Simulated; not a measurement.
```
CELL_PARAMETERS angstrom
4.64532 0.00000 0.00000
-2.32266 4.02297 0.00000
0.00000 0.00000 19.04912
ATOMIC_POSITIONS crystal
In 0.33333 0.66667 0.28106
Sb 0.66667 0.33333 0.23623
In 0.00000 0.88889 0.48007
Sb 0.33333 0.55556 0.43645
```

A point of a scan over the structure, not its minimum; PAW files of the earlier set (soft_1).

Level of theory: DFT PBE+D3(BJ), scalar-relativistic, plane waves, PAW.

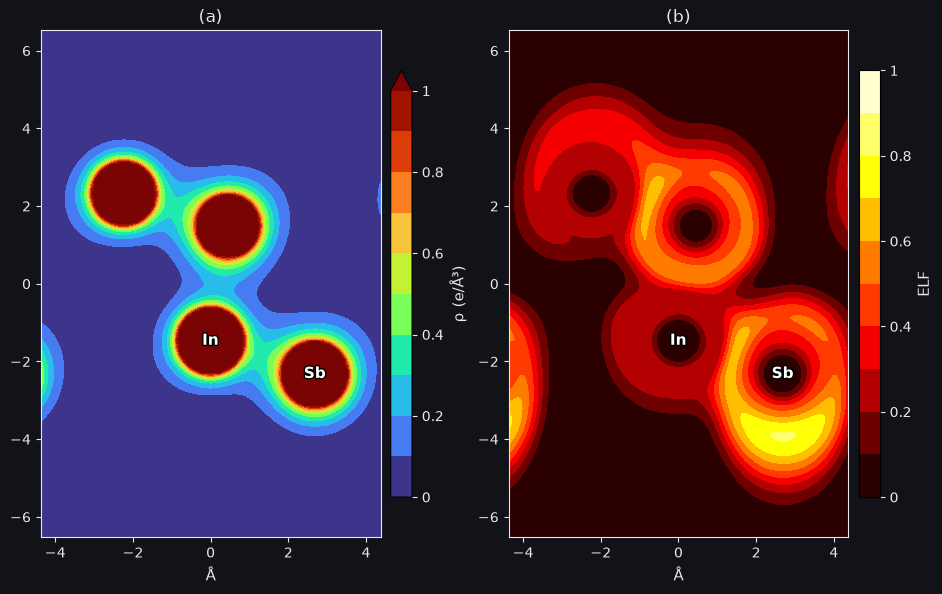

InSb (slab). (a) valence charge density (pseudo); (b) ELF on the (110) plane of the calculation cell, a cut from vacuum to vacuum.

Core electrons are frozen (PAW), and the valence fields are smoothed inside the atomic spheres.

What do the fields say about this system?

Answer. The section cuts through In and Sb sites.
Atoms just off the plane (In, 0.3 Å away and Sb, 0.3 Å away) can leave unmarked features too.
In–Sb (2.81 Å): ρ is about 0.35 e/Å³ halfway; the ELF is about 0.60 at the midpoint.
The density dies away to nearly zero in the vacuum.
The ELF also peaks beside Sb, away from the bonds: lone-pair regions.

Time and hardware: the PBE+D3(BJ) relaxation behind this (4 atoms in its input) took 1.7 min of wall time on one thread of Arm Neoverse V2, with a peak memory of 0.56 GiB. The host was shared with other jobs. The program was a development build.
